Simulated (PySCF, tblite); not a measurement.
# PBr₃: changes of charge, electronic excitations, part 2 of 2

tblite 0.8.0 and PySCF 2.14.0. Atoms count from 0.

### Step 12. Single point (PBr3): wB97X-D3(BJ)/ma-def2-TZVP

Geometry: PBE0-D3(BJ)/ma-def2-SVP, that of another charge or spin state.

Job settings and geometry (Å):

```
{"job": {"kind": "sp", "xc": "wB97X", "basis": "ma-def2-TZVP", "d3": "d3bj", "grid": 2}, "charge": 0, "multiplicity": 1}
Br     2.059747    -0.009942    -0.082368
P     -0.012943     0.001627     0.446498
Br    -0.990333     1.786303    -0.216980
Br    -1.016310    -1.759894    -0.239547
```

The program printed:

```text
coarse grid: 28408 points
cycle   1  E = -8063.5654819999  dE = -2.494e+00  |g| = 6.270e-01  |ddm| = 2.323e+00
cycle   2  E = -8063.5778020260  dE = -1.232e-02  |g| = 5.314e-01  |ddm| = 8.656e-01
cycle   3  E = -8063.6392305930  dE = -6.143e-02  |g| = 8.697e-02  |ddm| = 4.644e-01
cycle   4  E = -8063.6406748729  dE = -1.444e-03  |g| = 1.982e-02  |ddm| = 7.462e-02
cycle   5  E = -8063.6409017084  dE = -2.268e-04  |g| = 5.154e-03  |ddm| = 4.758e-02
cycle   6  E = -8063.6409643913  dE = -6.268e-05  |g| = 2.496e-03  |ddm| = 3.381e-02
cycle   7  E = -8063.6409829036  dE = -1.851e-05  |g| = 9.100e-04  |ddm| = 2.558e-02
cycle   8  E = -8063.6409847049  dE = -1.801e-06  |g| = 2.543e-04  |ddm| = 8.835e-03
final grid: 51152 points
cycle   9  E = -8063.6409839894  dE = -9.647e-08  |g| = 1.241e-04  |ddm| = 1.462e-03
cycle  10  E = -8063.6409840179  dE = -2.844e-08  |g| = 7.443e-05  |ddm| = 7.767e-04
cycle  11  E = -8063.6409840312  dE = -1.331e-08  |g| = 3.972e-05  |ddm| = 6.372e-04
cycle  12  E = -8063.6409840350  dE = -3.776e-09  |g| = 1.354e-05  |ddm| = 4.203e-04
converged SCF energy = -8063.6409840350
```

Wall time 12 s (1 thread of Intel Xeon Platinum 8375C at 2.90GHz, shared host); peak memory 0.75 GiB.

### Step 13. Single point (PBr3+ (doublet), Br[P+](Br)Br): wB97X-D3(BJ)/ma-def2-TZVP

Geometry: PBE0-D3(BJ)/ma-def2-SVP.

Job settings and geometry (Å):

```
{"job": {"kind": "sp", "xc": "wB97X", "basis": "ma-def2-TZVP", "d3": "d3bj", "grid": 2}, "charge": 1, "multiplicity": 2}
Br     2.059747    -0.009942    -0.082368
P     -0.012943     0.001627     0.446498
Br    -0.990333     1.786303    -0.216980
Br    -1.016310    -1.759894    -0.239547
```

The program printed:

```text
final grid: 51152 points
cycle   1  E = -8063.3017484408  dE = -1.460e-02  |g| = 1.840e-01  |ddm| = 4.181e-01
cycle   2  E = -8063.2997783165  dE =  1.970e-03  |g| = 1.959e-01  |ddm| = 3.122e-01
cycle   3  E = -8063.3201243423  dE = -2.035e-02  |g| = 1.978e-02  |ddm| = 1.600e-01
cycle   4  E = -8063.3202686118  dE = -1.443e-04  |g| = 5.744e-03  |ddm| = 1.474e-02
cycle   5  E = -8063.3203451058  dE = -7.649e-05  |g| = 1.870e-03  |ddm| = 1.585e-02
cycle   6  E = -8063.3203587228  dE = -1.362e-05  |g| = 7.015e-04  |ddm| = 7.576e-03
cycle   7  E = -8063.3203603031  dE = -1.580e-06  |g| = 3.323e-04  |ddm| = 2.417e-03
cycle   8  E = -8063.3203606736  dE = -3.705e-07  |g| = 1.043e-04  |ddm| = 1.368e-03
cycle   9  E = -8063.3203607120  dE = -3.836e-08  |g| = 3.171e-05  |ddm| = 4.922e-04
cycle  10  E = -8063.3203607150  dE = -3.063e-09  |g| = 1.453e-05  |ddm| = 1.300e-04
converged SCF energy = -8063.3203607150
```

Run time: 18 s. Hardware: 1 thread of Intel Xeon Platinum 8375C at 2.90GHz, shared host; peak memory 0.78 GiB.

### Step 14. Single point (PBr₃): wB97X-D3(BJ)/ma-def2-TZVP in N,N-dimethylformamide

Geometry: PBE0-D3(BJ)/ma-def2-SVP.

Job settings and geometry (Å):

```
{"job": {"kind": "sp", "xc": "wB97X", "basis": "ma-def2-TZVP", "d3": "d3bj", "grid": 2, "solvent": "N,N-dimethylformamide"}, "charge": 0, "multiplicity": 1}
Br     2.012870    -0.005789    -0.180817
P     -0.025094     0.002007     0.740880
Br    -0.977249     1.734733    -0.302626
Br    -0.990939    -1.722377    -0.304226
```

The program printed:

```text
final grid: 51152 points
cycle   1  E = -8063.6675698296  dE = -1.658e-04  |g| = 9.723e-03  |ddm| = 4.706e-02
cycle   2  E = -8063.6675907105  dE = -2.088e-05  |g| = 7.704e-03  |ddm| = 2.549e-02
cycle   3  E = -8063.6676058196  dE = -1.511e-05  |g| = 1.355e-03  |ddm| = 7.403e-03
cycle   4  E = -8063.6676069070  dE = -1.087e-06  |g| = 5.154e-04  |ddm| = 3.679e-03
cycle   5  E = -8063.6676071010  dE = -1.940e-07  |g| = 1.190e-04  |ddm| = 1.974e-03
cycle   6  E = -8063.6676071113  dE = -1.027e-08  |g| = 4.001e-05  |ddm| = 3.744e-04
cycle   7  E = -8063.6676071135  dE = -2.246e-09  |g| = 1.206e-05  |ddm| = 2.081e-04
converged SCF energy = -8063.6676071135
```

Run time: 10 s. Hardware: 1 thread of Intel Xeon Platinum 8375C at 2.90GHz, shared host; peak memory 0.78 GiB.

### Step 15. Single point (PBr3+ (doublet), Br[P+](Br)Br): wB97X-D3(BJ)/ma-def2-TZVP in N,N-dimethylformamide

Geometry: PBE0-D3(BJ)/ma-def2-SVP.

Job settings and geometry (Å):

```
{"job": {"kind": "sp", "xc": "wB97X", "basis": "ma-def2-TZVP", "d3": "d3bj", "grid": 2, "solvent": "N,N-dimethylformamide"}, "charge": 1, "multiplicity": 2}
Br     2.059747    -0.009942    -0.082368
P     -0.012943     0.001627     0.446498
Br    -0.990333     1.786303    -0.216980
Br    -1.016310    -1.759894    -0.239547
```

The program printed:

```text
final grid: 51152 points
cycle   1  E = -8063.4055296049  dE = -6.547e-04  |g| = 2.340e-02  |ddm| = 7.684e-02
cycle   2  E = -8063.4056153508  dE = -8.575e-05  |g| = 2.130e-02  |ddm| = 5.097e-02
cycle   3  E = -8063.4058485682  dE = -2.332e-04  |g| = 2.235e-03  |ddm| = 1.826e-02
cycle   4  E = -8063.4058527683  dE = -4.200e-06  |g| = 1.060e-03  |ddm| = 4.750e-03
cycle   5  E = -8063.4058544823  dE = -1.714e-06  |g| = 3.072e-04  |ddm| = 3.607e-03
cycle   6  E = -8063.4058547702  dE = -2.878e-07  |g| = 1.376e-04  |ddm| = 1.003e-03
cycle   7  E = -8063.4058548483  dE = -7.809e-08  |g| = 3.125e-05  |ddm| = 6.606e-04
cycle   8  E = -8063.4058548518  dE = -3.520e-09  |g| = 8.462e-06  |ddm| = 1.579e-04
converged SCF energy = -8063.4058548518
```

Wall time 17 s (1 thread of Intel Xeon Platinum 8375C at 2.90GHz, shared host); peak memory 0.77 GiB.

### Step 16. Single point (PBr₃− (doublet)): wB97X-D3(BJ)/ma-def2-TZVP

Geometry: PBE0-D3(BJ)/ma-def2-SVP, that of another charge or spin state.

Job settings and geometry (Å):

```
{"job": {"kind": "sp", "xc": "wB97X", "basis": "ma-def2-TZVP", "d3": "d3bj", "grid": 2}, "charge": -1, "multiplicity": 2}
Br     2.012870    -0.005789    -0.180817
P     -0.025094     0.002007     0.740880
Br    -0.977249     1.734733    -0.302626
Br    -0.990939    -1.722377    -0.304226
```

The program printed:

```text
final grid: 51152 points
cycle   1  E = -8063.6669620644  dE = -1.113e-02  |g| = 1.770e-01  |ddm| = 9.186e-01
cycle   2  E = -8063.6678505457  dE = -8.885e-04  |g| = 1.793e-01  |ddm| = 9.694e-01
cycle   3  E = -8063.6843611957  dE = -1.651e-02  |g| = 1.478e-02  |ddm| = 2.407e-01
cycle   4  E = -8063.6845246102  dE = -1.634e-04  |g| = 6.351e-03  |ddm| = 1.069e-01
cycle   5  E = -8063.6846304957  dE = -1.059e-04  |g| = 2.133e-03  |ddm| = 1.442e-01
cycle   6  E = -8063.6846576254  dE = -2.713e-05  |g| = 7.309e-04  |ddm| = 1.044e-01
cycle   7  E = -8063.6846604786  dE = -2.853e-06  |g| = 2.669e-04  |ddm| = 3.879e-02
cycle   8  E = -8063.6846607631  dE = -2.845e-07  |g| = 9.895e-05  |ddm| = 1.062e-02
cycle   9  E = -8063.6846608047  dE = -4.158e-08  |g| = 4.359e-05  |ddm| = 3.094e-03
cycle  10  E = -8063.6846608160  dE = -1.127e-08  |g| = 2.497e-05  |ddm| = 8.365e-04
cycle  11  E = -8063.6846608216  dE = -5.573e-09  |g| = 2.128e-05  |ddm| = 4.333e-04
converged SCF energy = -8063.6846608216
```

Wall time 21 s (1 thread of Intel Xeon Platinum 8375C at 2.90GHz, shared host); peak memory 0.78 GiB.

### Step 17. Changes of charge: wB97X-D3(BJ)/ma-def2-TZVP

This step combines the energies above: geometries from PBE0-D3(BJ)/ma-def2-SVP, zero-point and thermal terms from PBE0-D3(BJ)/ma-def2-SVP.

Job settings and geometry (Å):

```
{"job": {"kind": "rx", "dirs": [1, -1], "geom": {"xc": "PBE0", "basis": "ma-def2-SVP", "d3": "d3bj", "grid": 1}, "hess": 1, "level": {"xc": "wB97X", "basis": "ma-def2-TZVP", "d3": "d3bj", "solvents": ["N,N-dimethylformamide"]}}, "charge": 0, "multiplicity": 1}
Br     2.012870    -0.005789    -0.180817
P     -0.025094     0.002007     0.740880
Br    -0.977249     1.734733    -0.302626
Br    -0.990939    -1.722377    -0.304226
```

Output (the driver's rows laid out field by field):

```text
ionisation and electron attachment, wB97X-D3(BJ)/ma-def2-TZVP // PBE0-D3(BJ)/ma-def2-SVP

row 1
  change                  oxidation
  charge                  1
  multiplicity            2
  vertical_ev             10.0294
  vertical_s2             0.768
  formula                 Br3P
  smiles                  Br[P+](Br)Br
  kept                    yes
  pieces                  1
  point_group             C3v
  adiabatic_electronic_ev 9.3805
  adiabatic_ev            9.3925
  free_energy_ev          9.3784
  s2                      0.759
  bonds_moved             0 1 2.237 2.139; 1 3 2.236 2.14; 1 2 2.236 2.14
  spin_on                 1 P 0.515; 3 Br 0.162; 2 Br 0.162; 0 Br 0.161
  charge_moved            0 Br 0.256; 3 Br 0.255; 2 Br 0.255; 1 P 0.233
  vertical_back_ev        8.7246
  relaxation_parent_ev    0.6559
  relaxation_ion_ev       0.6489
  reorganisation_ev       1.3048
  solution                solvent N,N-dimethylformamide, absolute_potential_v 7.1205, solvation_parent_kj -6.62, solvation_ion_kj -224.46

row 2
  change                  reduction
  charge                  -1
  multiplicity            2
  vertical_ev             0.5326
  vertical_s2             0.755
  left_out                yes
```

Wall time 10 min (1 thread of Intel Xeon Platinum 8375C at 2.90GHz, shared host).

Energy taken up on oxidation, or given off on reduction (eV; adiabatic with zero-point energy):

| change | product | vertical | adiabatic | free energy | reorganisation | ⟨S²⟩ |
| --- | --- | --- | --- | --- | --- | --- |
| oxidation (multiplicity 2) | Br[P+](Br)Br | 10.03 | 9.39 | 9.38 | 1.30 | 0.76 |
| reduction (multiplicity 2) | – | 0.53 | – | – | – | – |

On oxidation to multiplicity 2 charge changes most on Br0 (+0.26 e), Br3 (+0.26 e), Br2 (+0.26 e); the spin sits on P1 (0.52), Br3 (0.16), Br2 (0.16); the bond Br0–P1 goes from 2.237 to 2.139 Å; the absolute potential is 7.12 V in N,N-dimethylformamide.

### Step 18. Electronic excitations: TDDFT PBE0/def2-SVPD

Job settings and geometry (Å):

```
{"job": {"kind": "uv", "xc": "PBE0", "basis": "def2-SVPD", "nstates": 6, "ntriplets": 0}, "charge": 0, "multiplicity": 1}
Br     2.012870    -0.005789    -0.180817
P     -0.025094     0.002007     0.740880
Br    -0.977249     1.734733    -0.302626
Br    -0.990939    -1.722377    -0.304226
```

With the program's defaults for keys left out, this is: TDDFT PBE0/def2-SVPD, vertical, gas phase, core orbitals frozen in the response.

The program printed:

```text
coarse grid: 28408 points
cycle   1  E = -8061.7910841174  dE = -2.817e+00  |g| = 3.867e-01  |ddm| = 2.679e+00
cycle   2  E = -8061.6995897572  dE =  9.149e-02  |g| = 6.542e-01  |ddm| = 1.349e+00
cycle   3  E = -8061.8356995713  dE = -1.361e-01  |g| = 7.629e-02  |ddm| = 8.610e-01
cycle   4  E = -8061.8364494856  dE = -7.499e-04  |g| = 1.003e-02  |ddm| = 7.025e-02
cycle   5  E = -8061.8364647948  dE = -1.531e-05  |g| = 2.961e-03  |ddm| = 1.505e-02
cycle   6  E = -8061.8364672823  dE = -2.487e-06  |g| = 5.158e-04  |ddm| = 4.723e-03
final grid: 51152 points
cycle   7  E = -8061.8363833083  dE = -5.868e-08  |g| = 4.925e-04  |ddm| = 1.792e-03
cycle   8  E = -8061.8363832970  dE =  1.132e-08  |g| = 5.525e-04  |ddm| = 1.342e-03
cycle   9  E = -8061.8363833897  dE = -9.272e-08  |g| = 7.688e-05  |ddm| = 6.617e-04
cycle  10  E = -8061.8363833914  dE = -1.673e-09  |g| = 1.507e-05  |ddm| = 1.051e-04
cycle  11  E = -8061.8363833915  dE = -7.094e-11  |g| = 2.836e-06  |ddm| = 2.980e-05
converged SCF energy = -8061.8363833915

Static polarisability (au): isotropic 94.768, principal 71.704 106.222 106.378

Singlet excitations
state   eV       nm        f      main configurations
  1   4.2873    289.2   0.01245   H->L 0.99
  2   4.7553    260.7   0.00000   H-1->L 0.99
  3   4.8674    254.7   0.00771   H->L+1 0.65, H-2->L 0.32
  4   4.8699    254.6   0.00761   H->L+2 0.65, H-3->L 0.32
  5   5.2169    237.7   0.01470   H-1->L+1 0.45, H-3->L 0.38, H->L+2 0.12
  6   5.2181    237.6   0.01565   H-1->L+2 0.43, H-2->L 0.39, H->L+1 0.13
```

Wall time 12 s (1 thread of Intel Xeon Platinum 8375C at 2.90GHz, shared host); peak memory 0.69 GiB.

The orbitals next to the gap, with their largest atomic shares:

| orbital | eV | atoms |
| --- | --- | --- |
| HOMO−3 | -8.83 | Br0 53 %, Br2 25 %, Br3 20 % |
| HOMO−2 | -8.83 | Br3 45 %, Br2 40 %, Br0 12 % |
| HOMO−1 | -8.57 | Br3 34 %, Br2 33 %, Br0 33 % |
| HOMO | -8.02 | P1 34 %, Br0 22 %, Br3 22 % |
| LUMO | -2.44 | P1 35 %, Br0 22 %, Br3 22 % |
| LUMO+1 | -1.93 | P1 49 %, Br3 22 %, Br2 20 % |
| LUMO+2 | -1.93 | P1 49 %, Br0 25 %, Br2 14 % |

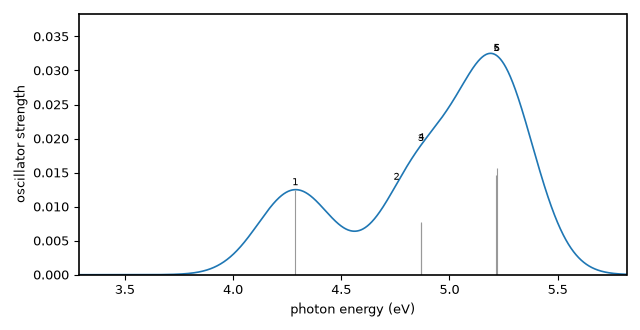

Absorption spectrum from the 6 singlet states computed; above the last one it falls off for lack of states. Lines are broadened to a width of 0.40 eV (Gaussian).

Ground-state properties from the same run:

| property | computed |
| --- | --- |
| dipole moment (D) | 0.36 |
| polarisability (Å³) | 14.04 |
| HOMO–LUMO gap (eV) | 5.58 |
| −ε(HOMO) (eV) | 8.02 |

### Step 19. Spectra of the species

Job settings and geometry (Å):

```
{"job": {"kind": "rx", "dirs": [1, -1], "geom": {"xc": "PBE0", "basis": "ma-def2-SVP", "d3": "d3bj", "grid": 1}, "hess": 1, "level": {"xc": "wB97X", "basis": "ma-def2-TZVP", "d3": "d3bj", "solvents": ["N,N-dimethylformamide"]}, "spectra": true}, "charge": 0, "multiplicity": 1}
Br     2.012870    -0.005789    -0.180817
P     -0.025094     0.002007     0.740880
Br    -0.977249     1.734733    -0.302626
Br    -0.990939    -1.722377    -0.304226
```

The program printed:

```text
uv BrP(Br)Br +0: TDDFT PBE0/def2-SVPD, vertical, gas phase, core orbitals frozen in the response
```

It took 12 s on 1 thread of Intel Xeon Platinum 8375C at 2.90GHz, shared host; peak memory 0.69 GiB.

This step only lists the spectra that were run on the species above.

### Step 20. What came out

What follows sums up all 2 parts.

| quantity | value |
| --- | --- |
| strongest single infrared mode (GFN2-xTB) | 152 cm⁻¹, 7 km/mol |
| zero-point energy (GFN2-xTB) | 2.1 kcal/mol |
| point group | C3v |
| rotational constants (main isotopes) | 1.01, 1.01, 0.53 GHz |
| ionisation energy (wB97X-D3(BJ)/ma-def2-TZVP) | vertical 10.03 eV, adiabatic 9.39 eV |
| electron affinity (wB97X-D3(BJ)/ma-def2-TZVP) | vertical 0.53 eV |
| lowest singlet (PBE0/def2-SVPD) | 4.29 eV (289 nm), f = 0.012 |
| brightest single state of those computed | state 6, 5.22 eV, f = 0.016 |

In words: No mode is imaginary among the 6: a minimum at this level. The strongest single mode, at 152 cm⁻¹, moves mainly Br2, Br0 and Br3. Unscaled tight-binding wavenumbers are off by several per cent, some by more. Its intensities can rank the bands wrongly. Over 4 steps the energy fell by 0.005 eV; of the close pairs, Br0–P1 changed most, 2.224 to 2.237 Å (PBE0/ma-def2-SVP). Steps that list no spin-orbit terms leave them out, which matters at and beside the heavy atoms. At wB97X-D3(BJ)/ma-def2-TZVP, relaxation with the zero-point term after oxidation moves the energy taken up from 10.03 eV (vertical) to 9.39 eV (adiabatic, with zero-point energy). The first singlet state (HOMO→LUMO 0.99) lies at 4.29 eV and is weak; of the 6 states computed, the strongest absorption comes from states 5 to 6 together at 5.22 eV (the last computed, so partners may be missing).
